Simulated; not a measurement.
# the adsorbate over LaGa2 (100): the energy landscape, part 3 of 4

The task, for LaGa2: lift an adatom of H off its best place.

DFT PBEsol, scalar-relativistic, plane waves, PAW.

## (7) Height changed by +1.20 Å

Input file input.yaml:

```yaml
crystal:
  lattice:
    - [4.273189694, 0.0, 0.0]
    - [0.0, 4.3800531563, 0.0]
    - [0.0, 0.0, 25.1678180503]
  atoms:
    - { symbol: Ga, position: [0.0, 0.5, 0.337732893] }
    - { symbol: La, position: [0.5, 0.0, 0.3867464232] }
    - { symbol: Ga, position: [0.0, 0.5, 0.4357599534] }
    - { symbol: Ga, position: [0.5, 0.5, 0.4861676221] }
    - { symbol: La, position: [0.0, 0.0, 0.5361920898] }
    - { symbol: Ga, position: [0.5, 0.5, 0.5853861023] }
    - { symbol: H, position: [0.5, 1.0, 0.6322442852] }
basis:
  ecutwfc: 420
kpoints:
  mp_grid: { grid: [7, 7, 1] }
hamiltonian:
  xc: pbesol
scf:
  occupations: { method: gaussian, width: 0.1 }
output:
  forces: true
  eigenvalues: true
  write_density: true
  write_potential: true
  elf: true
  volumetric_format: npy
efield:
  axis: 3
  dipole_correction: true
  ramp_width: 0.04
```

Run with:

```console
$ dft run input.yaml --threads 2 --pin off --max-ram 5632MiB --backend cpu --events-out ev --progress --plain --runs-dir out
```

The program printed:

```text
[... 37 lines left out ...]
SCF 1 converged in 8 iterations: F = -27311.248959 eV  dr2 = 5.52e-8
WARN: The output density's exchange-correlation potential varies sharply where the density is thin. Do not read a vacuum level from v_tot or v_xc, or from such a field of the output density. On a cell that repeats whose density bears no net charge and no dipole along the vacuum's axis use v_es (v_loc + v_h of the components); under efield.dipole_correction with no amplitude use v_es + v_field, which holds any external_charges[].barrier, or the levels of the report's work_function block, which leave it out; under a non-zero efield.amplitude the vacuum is tilted and has no level; on a cell that repeats and bears such a dipole with no correction it is tilted too, and efield.dipole_correction with no amplitude gives each side of its ramp a level where efield: is served; in a cell that repeats whose density bears a net charge (total_charge, or a fill off its count) it is curved and has none; of a slab under crystal.periodic whose density bears no net charge use v_es, which has a level on each side, short of where the two are joined; of another it falls or rises all the way out and has none; of a slab beside external_charges read slab_vacuum_level instead, which it has where they leave it neutral. The grid or the basis barely resolves most such structure, and the values can differ between equally converged runs; as a rule a tighter scf.convergence.dr2_threshold does not remove it. Where the density itself ripples (under the LDA too) a higher basis.ecutwfc lessens it. The files hold the spikes' plane waves up to the density's cutoff. Files: v_tot_of_output_density and the like, and their columns of v_z.tsv (output.write_potential); v_xc_of_output_density and the like, and their columns of v_comp_z.tsv (output.write_potential_components). Measured: with its Gaussian average of σ = 0.25 Å subtracted twice, the exchange-correlation potential is over 0.1 eV at 7 of the grid points where the equally averaged density (valence and model cores) is under 1e-3 e/Å³, and 0.127 eV at the most among them, at an averaged density of 7.9e-4 e/Å³. The input density's (outcome.potential() and, of a run that writes arrays, v_tot and v_xc) is over 0.1 eV, so measured, at 24 points of its own thin density, 0.129 eV at the most. See output.write_potential in the manual, Limitations
SCF converged after 8 iterations
Free energy (F): -27311.248959 eV
Harris-Foulkes:  -27311.248959 eV  (|F-HF|=5.74e-8)
Internal energy: -27311.220915 eV  (E = F + TS)
E sigma→0 (E₀):  -27311.234937 eV
Entropy (-TS):   -0.028044 eV (-4.006 meV/atom)
Fermi energy:    0.029465 eV
Dipole field:    D = -0.015725 V/Å  (p = -0.040936 e·Å, saw-weighted, corrected)
Work function:   Φ+ = 4.8886 eV   Φ− = 4.4928 eV
Levels:          The Fermi level and band energies are counted from a zero that moves with the ramp; work functions are not
--- Per-component energies (eV) ---
  E_band       = -961.438661
  E_kinetic    = 851.543622
  E_local      = -63834.023622  (includes V_loc(G=0)·N_el)
  E_nonlocal   = 1886.589394
  E_hartree    = 31210.723754
  E_xc         = -556.766761
  E_vxc        = -533.878706  (∫ρ·V_xc dr)
  E_paw        = -18441.983034  (= ΣΔE_a)
  E_vpaw       = -1752.496577  (= ΣTr[D̂ρ^β])
  E_aug_tail   = -0.001288  (compensation charges beyond the density's cutoff)
  E_efield     = 0.000322  (sawtooth field / dipole correction)
  E_vefield    = -0.634151  (∫n·V_field dr)
  E_ewald      = 21568.905767
  E_core_change = 3.790930  (= ΣΔE_core)
  E_smearing   = -0.028044  (= −TS)
  E_closure    = 0.000000  (closes the sum)
  Σ components = -27311.248959   (vs F -27311.248959, Δ=0.00e0)
--- Forces (eV/Å), atoms counted from 1 ---
  atom   1  Ga    -0.00000000     0.00000000    -0.12188760
  atom   2  La    -0.00000000    -0.00000000     0.03483628
  atom   3  Ga     0.00000000     0.00000000     0.24394832
  atom   4  Ga    -0.00000000     0.00000000    -0.09474296
  atom   5  La    -0.00000000     0.00000000     0.56223556
  atom   6  Ga    -0.00000000     0.00000000     0.78622783
  atom   7  H      0.00000000    -0.00000000    -1.41060497
  max |Σ_I F_I| component: 1.25e-5 eV/Å
--- Band table (eV; the first three rows and the last of 16) ---
  k-point 0: bands = ["-32.7743", "-32.6573", "-16.5914", "-16.3912", "-16.3649", "-16.3473", "-16.2612", "-16.1876", "-14.7810", "-14.6668", "-14.6654", "-14.6570", "-14.6470", "-14.5805", "-14.5150", "-14.4341", "-14.4076", "-14.3948", "-14.3701", "-14.3629", "-14.3622", "-14.2992", "-14.2789", "-14.1783", "-14.1367", "-14.1265", "-14.1086", "-14.1011", "-8.5091", "-6.9308", "-5.2680", "-3.1082", "-1.3704", "-0.7654", "-0.5469", "-0.4017", "-0.0615", "0.8748", "1.0300", "1.1506", "1.1578", "1.3034", "1.5122", "1.6919", "1.8005"]
  k-point 1: bands = ["-32.7722", "-32.6553", "-16.5820", "-16.4158", "-16.3844", "-16.3464", "-16.3109", "-16.1863", "-14.7804", "-14.6717", "-14.6712", "-14.6487", "-14.6441", "-14.5799", "-14.5165", "-14.4318", "-14.4111", "-14.3878", "-14.3707", "-14.3610", "-14.3606", "-14.3016", "-14.2801", "-14.1793", "-14.1356", "-14.1251", "-14.1088", "-14.1008", "-8.3592", "-6.7646", "-5.2708", "-3.0297", "-1.5014", "-1.0504", "-0.8727", "-0.4316", "-0.0033", "0.4372", "0.9939", "1.0051", "1.1233", "1.2656", "1.5302", "1.7471", "1.7901"]
  k-point 2: bands = ["-32.7676", "-32.6506", "-16.5632", "-16.5243", "-16.4176", "-16.3711", "-16.3447", "-16.1832", "-14.7791", "-14.6795", "-14.6774", "-14.6387", "-14.6387", "-14.5786", "-14.5192", "-14.4270", "-14.4184", "-14.3759", "-14.3698", "-14.3570", "-14.3557", "-14.3074", "-14.2820", "-14.1806", "-14.1339", "-14.1217", "-14.1098", "-14.0997", "-8.0106", "-6.3461", "-5.2404", "-2.9020", "-2.2216", "-1.7469", "-1.1595", "-0.5982", "-0.1489", "0.4655", "0.5356", "1.0992", "1.1092", "1.3872", "1.5567", "1.7681", "1.7909"]
  k-point 15: bands = ["-32.7507", "-32.6344", "-16.5883", "-16.5516", "-16.5033", "-16.4503", "-16.3958", "-16.3799", "-14.7759", "-14.6707", "-14.6648", "-14.6442", "-14.6285", "-14.5854", "-14.5448", "-14.4947", "-14.4110", "-14.3769", "-14.3594", "-14.3477", "-14.3244", "-14.2950", "-14.2544", "-14.1652", "-14.1452", "-14.1377", "-14.0629", "-14.0371", "-7.1356", "-6.7590", "-4.6050", "-3.9919", "-2.8152", "-1.2866", "-0.8727", "-0.6959", "-0.5642", "-0.2863", "-0.2290", "0.0238", "1.5292", "1.6912", "1.7979", "1.8148", "1.8531"]
```

Run time: 45 s. Hardware: 2 threads of Arm Neoverse N1, shared host; peak memory 0.74 GiB.

Read from this run: work function 4.89 eV (top face), 4.49 eV (bottom face); dipole along +c -0.041 e·Å per cell.

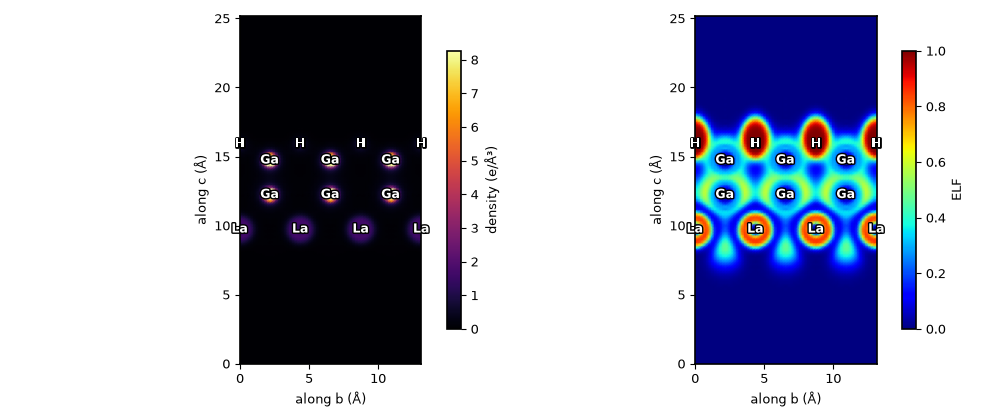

Density (left) and ELF (right) in a lattice plane of the grid's cell (edges 4.38 and 25.17 Å, at 0.500 of the third edge), which holds La and Ga and H. Only atoms in the plane are labelled; the density scale stops at 8.27 e/Å³. Both are smooth fields of the valence electrons: close to the nuclei they are not physical.

The highest ELF values outside the cores: 1.00 at H; 0.63 beside Ga, off the lines to its neighbours, 1.5 Å from Ga; 0.55 between the atoms, 1.4 Å from Ga.

## (8) H moved by -0.55 Å along the normal

input.yaml, as its differences from that of step 7:

```diff
@@ -12,3 +12,3 @@
     - { symbol: Ga, position: [0.5, 0.5, 0.5853861023] }
-    - { symbol: H, position: [0.5, 1.0, 0.6322442852] }
+    - { symbol: H, position: [0.5, 1.0, 0.5627110426] }
 basis:
```

Run with:

```console
$ dft run input.yaml --threads 2 --pin off --max-ram 5632MiB --backend cpu --events-out ev --progress --plain --runs-dir out
```

The program printed:

```text
Warning: RAYON_NUM_THREADS=2 ignored (pool sized by the plan → 2); use --threads N
[... 8 set-up lines as earlier in the session ...]
Crystal: 7 atoms, lattice volume = 471.061 Å³
Basis set: ecut = 420 eV, 9217 PW (Γ), exchange–correlation on 60×60×360 points (8 copies of the dense FFT grid, shifted against one another)
Bands: 45, of which v1, the nominal top of the filled ones, is band 38 counted from 1 (37 counted from 0)
[... 2 set-up lines as earlier in the session ...]
k-points: 16 of 49
[... 12 set-up lines as earlier in the session ...]
SCF iter   1: F=—  HF=-27312.018603 eV  |F-HF|=—  |Δ(HF+E_count)|=         —  Δρ=2.35e-3  dr2=7.67e-2  ethr=1.77e-3  p=0.035 e·Å  D=1.34e-2 V/Å  ΔV_dip=-0.34 eV  dr2_dipole=1.85e-2  V_vac-E_F(+/−)=4.25/4.59 eV  ⟨swp⟩=6.9  Hψ=3097  notcnv=0
efield: sawtooth ramp at fractional position 0.9416 (placed from the atoms, in the widest stretch of the axis that holds none; the zero of the levels goes with the place), width 0.0400; the density the first Hamiltonian is built on has a dipole p = 0.035 e·Å; the dipole correction subtracts the counter field D = 1.34e-2 V/Å, which shifts the + side's vacuum level by -0.34 eV against the − side's; the planar-averaged density in the ramp window peaks in size at 4.1e-6 e/Å³
preconditioner: auto → LDOS  [metal: Δε(μ)=0.013 eV  Ē_g=13.074 eV  σ=0.100 eV  W_gap=0.07  n_scr=60 (ndim 8)  ℏωp=14.4 eV  f_vac=0.619  D(μ)=6.17/eV (n_scr^D=28)  β→1.0]
SCF iter   2: F=—  HF=-27312.014513 eV  |F-HF|=—  |Δ(HF+E_count)|=   4.09e-3  Δρ=1.20e-3  dr2=2.18e-2  ethr=1.02e-4  p=0.021 e·Å  D=8.12e-3 V/Å  ΔV_dip=-0.20 eV  dr2_dipole=5.73e-3  V_vac-E_F(+/−)=4.39/4.59 eV  ⟨swp⟩=2.2  Hψ=1441  notcnv=0  defer=35
SCF iter   3: F=—  HF=-27312.016386 eV  |F-HF|=—  |Δ(HF+E_count)|=   1.87e-3  Δρ=1.34e-3  dr2=6.08e-3  ethr=2.90e-5  p=0.019 e·Å  D=7.25e-3 V/Å  ΔV_dip=-0.18 eV  dr2_dipole=3.85e-4  V_vac-E_F(+/−)=4.38/4.56 eV  ⟨swp⟩=2.1  Hψ=1264  notcnv=0  defer=35
SCF iter   4: F=—  HF=-27312.011238 eV  |F-HF|=—  |Δ(HF+E_count)|=   5.15e-3  Δρ=2.49e-4  dr2=7.15e-4  ethr=8.11e-6  p=0.017 e·Å  D=6.58e-3 V/Å  ΔV_dip=-0.17 eV  dr2_dipole=2.11e-4  V_vac-E_F(+/−)=4.40/4.57 eV  ⟨swp⟩=2.0  Hψ=1272  notcnv=0  defer=35
SCF iter   5: F=—  HF=-27312.011179 eV  |F-HF|=—  |Δ(HF+E_count)|=   5.86e-5  Δρ=6.18e-5  dr2=5.16e-5  ethr=9.54e-7  p=0.017 e·Å  D=6.36e-3 V/Å  ΔV_dip=-0.16 eV  dr2_dipole=1.62e-5  V_vac-E_F(+/−)=4.40/4.56 eV  ⟨swp⟩=2.0  Hψ=1200  notcnv=0  defer=35
SCF iter   6: F=—  HF=-27312.011148 eV  |F-HF|=—  |Δ(HF+E_count)|=   3.12e-5  Δρ=2.03e-5  dr2=3.02e-6  ethr=6.88e-8  p=0.016 e·Å  D=6.31e-3 V/Å  ΔV_dip=-0.16 eV  dr2_dipole=5.46e-7  V_vac-E_F(+/−)=4.40/4.56 eV  ⟨swp⟩=2.1  Hψ=1114  notcnv=0  defer=31
SCF iter   7: F=—  HF=-27312.011149 eV  |F-HF|=—  |Δ(HF+E_count)|=   1.02e-6  Δρ=1.02e-5  dr2=8.31e-7  ethr=4.03e-9  p=0.016 e·Å  D=6.29e-3 V/Å  ΔV_dip=-0.16 eV  dr2_dipole=1.30e-7  V_vac-E_F(+/−)=4.40/4.56 eV  ⟨swp⟩=2.0  Hψ=1190  notcnv=0  defer=31
SCF iter   8: F=—  HF=-27312.011149 eV  |F-HF|=—  |Δ(HF+E_count)|=   6.94e-8  Δρ=3.80e-6  dr2=1.13e-7  ethr=1.11e-9  p=0.016 e·Å  D=6.28e-3 V/Å  ΔV_dip=-0.16 eV  dr2_dipole=9.67e-9  V_vac-E_F(+/−)=4.40/4.56 eV  ⟨swp⟩=2.0  Hψ=1149  notcnv=0  defer=31
SCF iter   9: F=-27312.011149 eV  HF=-27312.011149 eV  |F-HF|=2.62e-8  |Δ(HF+E_count)|=   1.65e-7  Δρ=1.44e-6  dr2=1.51e-8  ethr=1.33e-10  p=0.016 e·Å  D=6.28e-3 V/Å  ΔV_dip=-0.16 eV  dr2_dipole=4.06e-10  V_vac-E_F(+/−)=4.40/4.56 eV  ⟨swp⟩=23.9  Hψ=6508  notcnv=0
SCF 1 converged in 9 iterations: F = -27312.011149 eV  dr2 = 1.51e-8
WARN: The input density's exchange-correlation potential varies sharply where the density is thin. Do not read a vacuum level from v_tot or v_xc, or from such a field of the output density. On a cell that repeats whose density bears no net charge and no dipole along the vacuum's axis use v_es (v_loc + v_h of the components); under efield.dipole_correction with no amplitude use v_es + v_field, which holds any external_charges[].barrier, or the levels of the report's work_function block, which leave it out; under a non-zero efield.amplitude the vacuum is tilted and has no level; on a cell that repeats and bears such a dipole with no correction it is tilted too, and efield.dipole_correction with no amplitude gives each side of its ramp a level where efield: is served; in a cell that repeats whose density bears a net charge (total_charge, or a fill off its count) it is curved and has none; of a slab under crystal.periodic whose density bears no net charge use v_es, which has a level on each side, short of where the two are joined; of another it falls or rises all the way out and has none; of a slab beside external_charges read slab_vacuum_level instead, which it has where they leave it neutral. The grid or the basis barely resolves most such structure, and the values can differ between equally converged runs; as a rule a tighter scf.convergence.dr2_threshold does not remove it. Where the density itself ripples (under the LDA too) a higher basis.ecutwfc lessens it. The files hold the spikes' plane waves up to the density's cutoff. Files: v_tot and the like, and their columns of v_z.tsv (output.write_potential); v_xc and the like, and their columns of v_comp_z.tsv (output.write_potential_components); where files of the output density stand in their place, no point of their own thin density is over the threshold below, and this is of outcome.potential() and, of a run that writes arrays (npy), the arrays of these names. Measured: with its Gaussian average of σ = 0.25 Å subtracted twice, the exchange-correlation potential is over 0.1 eV at 16 of the grid points where the equally averaged density (valence and model cores) is under 1e-3 e/Å³, and 0.179 eV at the most among them, at an averaged density of 3.8e-7 e/Å³. See output.write_potential in the manual, Limitations
SCF converged after 9 iterations
Free energy (F): -27312.011149 eV
Harris-Foulkes:  -27312.011149 eV  (|F-HF|=2.62e-8)
Internal energy: -27311.981506 eV  (E = F + TS)
E sigma→0 (E₀):  -27311.996327 eV
Entropy (-TS):   -0.029643 eV (-4.235 meV/atom)
Fermi energy:    0.150030 eV
Dipole field:    D = 0.006263 V/Å  (p = 0.016304 e·Å, saw-weighted, corrected)
Work function:   Φ+ = 4.4035 eV   Φ− = 4.5611 eV
Levels:          The Fermi level and band energies are counted from a zero that moves with the ramp; work functions are not
--- Per-component energies (eV) ---
  E_band       = -949.249462
  E_kinetic    = 856.893181
  E_local      = -64553.158810  (includes V_loc(G=0)·N_el)
  E_nonlocal   = 1886.674299
  E_hartree    = 31574.274881
  E_xc         = -559.354368
  E_vxc        = -537.238695  (∫ρ·V_xc dr)
  E_paw        = -18441.313655  (= ΣΔE_a)
  E_vpaw       = -1750.967127  (= ΣTr[D̂ρ^β])
  E_aug_tail   = -0.001514  (compensation charges beyond the density's cutoff)
  E_efield     = 0.000051  (sawtooth field / dipole correction)
  E_vefield    = -0.013088  (∫n·V_field dr)
  E_ewald      = 21920.213497
  E_core_change = 3.790930  (= ΣΔE_core)
  E_smearing   = -0.029643  (= −TS)
  E_closure    = -0.000000  (closes the sum)
  Σ components = -27312.011149   (vs F -27312.011149, Δ=0.00e0)
--- Forces (eV/Å), atoms counted from 1 ---
  atom   1  Ga    -0.00000000     0.00000000    -0.20561316
  atom   2  La    -0.00000000     0.00000000    -0.13246971
  atom   3  Ga     0.00000000     0.00000000     0.28266390
  atom   4  Ga    -0.00000000    -0.00000000    -0.49229197
  atom   5  La    -0.00000000     0.00000000    -0.16780284
  atom   6  Ga     0.00000000    -0.00000000     0.18167167
  atom   7  H      0.00000000     0.00000000     0.53385223
  max |Σ_I F_I| component: 1.01e-5 eV/Å
--- Band table (eV; the first three rows and the last of 16) ---
  k-point 0: bands = ["-32.4831", "-32.3182", "-16.3084", "-16.1074", "-16.0932", "-16.0263", "-15.9912", "-15.9585", "-14.5614", "-14.4598", "-14.4596", "-14.4509", "-14.4448", "-14.4394", "-14.3418", "-14.2714", "-14.2642", "-14.2549", "-14.2330", "-14.2218", "-14.2087", "-14.1085", "-14.0975", "-14.0151", "-13.9631", "-13.9517", "-13.9409", "-13.9321", "-8.4899", "-7.1138", "-5.2144", "-2.4983", "-2.4165", "-0.5724", "-0.5400", "-0.3408", "0.0035", "0.9437", "1.2993", "1.3772", "1.3862", "1.4867", "1.8741", "1.9535", "2.0725"]
  k-point 1: bands = ["-32.4810", "-32.3160", "-16.2991", "-16.1589", "-16.0860", "-16.0422", "-16.0260", "-15.9572", "-14.5604", "-14.4605", "-14.4574", "-14.4548", "-14.4413", "-14.4387", "-14.3443", "-14.2757", "-14.2611", "-14.2491", "-14.2315", "-14.2220", "-14.2047", "-14.1115", "-14.0979", "-14.0167", "-13.9624", "-13.9504", "-13.9400", "-13.9325", "-8.3230", "-6.9506", "-5.2302", "-2.8672", "-2.3464", "-0.7965", "-0.6817", "-0.3922", "0.1516", "0.6239", "1.2051", "1.2202", "1.2747", "1.6397", "1.8973", "2.0290", "2.0775"]
  k-point 2: bands = ["-32.4763", "-32.3112", "-16.2872", "-16.2630", "-16.1517", "-16.0704", "-16.0256", "-15.9540", "-14.5581", "-14.4666", "-14.4612", "-14.4473", "-14.4379", "-14.4349", "-14.3492", "-14.2838", "-14.2553", "-14.2388", "-14.2283", "-14.2231", "-14.1930", "-14.1187", "-14.0984", "-14.0191", "-13.9619", "-13.9469", "-13.9372", "-13.9337", "-7.9178", "-6.5202", "-5.2323", "-3.7949", "-2.1749", "-1.5484", "-0.9757", "-0.1895", "0.0745", "0.6931", "0.6981", "1.2912", "1.5731", "1.6107", "1.9801", "2.0478", "2.0972"]
  k-point 15: bands = ["-32.4595", "-32.2886", "-16.3871", "-16.2984", "-16.2623", "-16.1931", "-16.1826", "-16.0585", "-14.5536", "-14.4629", "-14.4491", "-14.4415", "-14.4332", "-14.4247", "-14.3796", "-14.3101", "-14.2714", "-14.2445", "-14.2303", "-14.2221", "-14.1497", "-14.1255", "-14.0593", "-13.9931", "-13.9874", "-13.9713", "-13.8876", "-13.8607", "-6.9993", "-6.6323", "-4.4918", "-3.8874", "-3.4364", "-1.0882", "-0.7327", "-0.4947", "-0.4443", "-0.1541", "-0.0820", "0.1881", "1.9416", "1.9891", "2.0269", "2.1331", "2.1428"]
```

Wall time 46 s (2 threads of Arm Neoverse N1, shared host); peak memory 0.74 GiB.

From the log: work function 4.40 eV (top face), 4.56 eV (bottom face); dipole along +c 0.016 e·Å per cell.

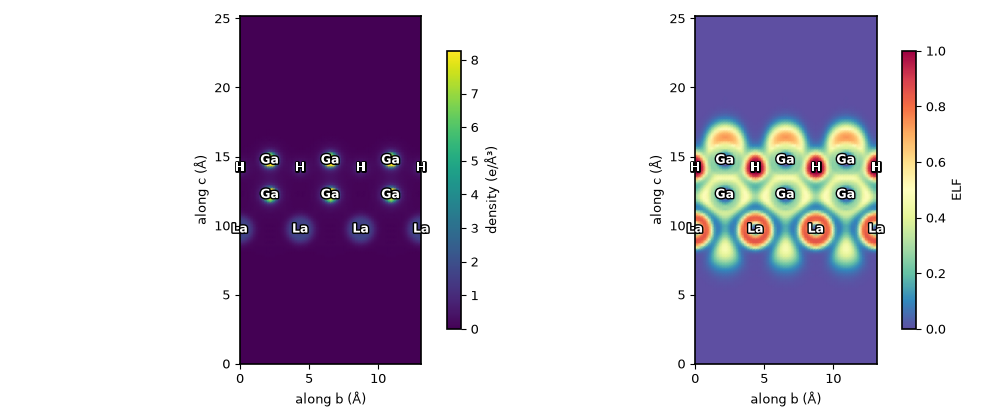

Density (left) and ELF (right) in a lattice plane of the grid's cell (edges 4.38 and 25.17 Å, at 0.500 of the third edge), which holds La and Ga and H. Only atoms in the plane are labelled; the density scale stops at 8.27 e/Å³. Both are smooth fields of the valence electrons: close to the nuclei they are not physical.

Outside the cores ELF peaks at 1.00 at H; 0.74 beside Ga, off the lines to its neighbours, 1.6 Å from Ga; 0.55 outside the outer layer, 1.4 Å from Ga.

[end of part 3 of 4]
